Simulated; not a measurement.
## Electronic structure of Br···C2H7AlO (SMILES [Br-].C[Al](C)O) (charge −1) in real space

```tsv
atom	x (Å)	y (Å)	z (Å)
Br	0.1542	-0.8426	-3.9069
C	-0.3358	-0.5257	2.0422
Al	-0.1347	-0.3045	0.0942
C	0.5017	1.3979	-0.6236
O	-0.5535	-1.6598	-0.8233
H	-0.8503	0.3266	2.4999
H	0.6448	-0.5921	2.5292
H	-0.8891	-1.4349	2.2933
H	0.6298	1.3019	-1.7058
H	1.4556	1.7019	-0.1775
H	-0.2114	2.2076	-0.4281
H	-0.4112	-1.5762	-1.7937
```

Geometry: PBE0-D4/def2-TZVPD.

Level of theory: RKS PBE0-D4/def2-TZVPPD.

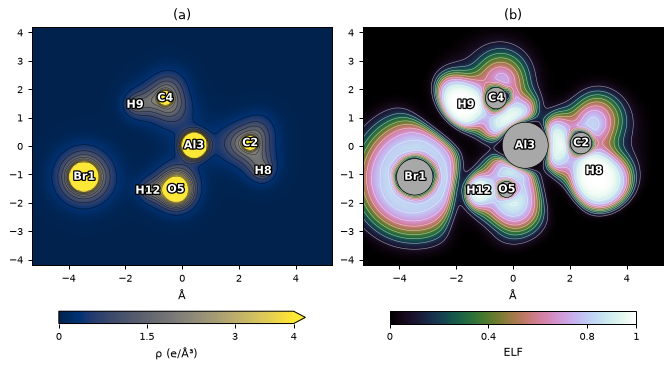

Figure 1. (a) total electron density; (b) ELF on the plane of atoms Al3, O5 and H12. Grey discs cover the atomic cores in the ELF map.

**Read the bonding off the picture.**

The plane passes through Br, C, Al, O and H nuclei. Br1···H12 (2.31 Å): the density falls to about 0.18 e/Å³ on the way; the ELF dips to about 0.15 between them. Al–O (1.69 Å): ρ is about 0.95 e/Å³ halfway; the ELF peaks at about 0.85 in the valence shell of O, 0.6 Å from its nucleus, and is about 0.50 at the midpoint. C–Al (1.95 Å): ρ is about 0.72 e/Å³ halfway; the ELF peaks at about 0.95 between the atoms; a shared but strongly polarised pair. O–H (0.98 Å): the density is about 3.7 e/Å³ at the midpoint; the ELF climbs to about 1 towards the hydrogen, as it does in any bond to H: an ordinary covalent bond to hydrogen. C–H (1.09 Å): the density is about 1.9 e/Å³ at the midpoint; the ELF climbs to about 1 towards the hydrogen: an ordinary covalent bond to hydrogen. The ELF also peaks beside O5, away from the bonds: lone-pair regions.

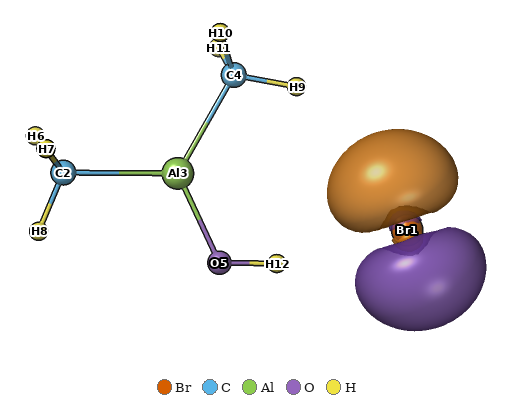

Figure 2. The HOMO−1 at ±0.15 Å⁻³ᐟ² (orange and purple are the two phases), seen across its widest extent.

**What is the character of this orbital?**

Its weight (Hirshfeld) is mainly on Br1 (about 95 %); largely a lone pair of Br1. Its energy is −1.86 eV.

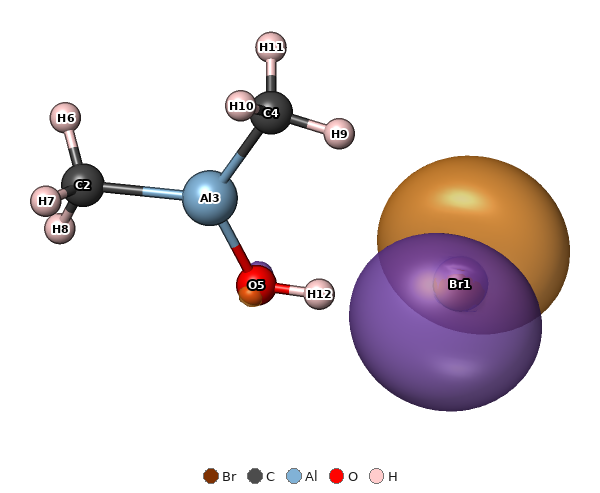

Figure 3. The HOMO at ±0.08 Å⁻³ᐟ² (orange and purple are the two phases), seen at a tilt.

**Where does this orbital lie, and at what energy?**

It lies mainly on Br1 (about 100 %); largely a lone pair of Br1. Its energy is −1.85 eV.

Cost: the PBE0-D4/def2-TZVPPD run behind this (12 atoms in its input) took 3.2 s of wall time on one NVIDIA H100 GPU, with 2 threads of AMD EPYC 7R13. The command was `dft run in.yaml --threads 2 --pin off --events-out ev --progress --plain --max-ram 22528MiB --backend cuda --devices 0, --max-vram 18GiB`. The host and GPU were shared, and the program was a development build.
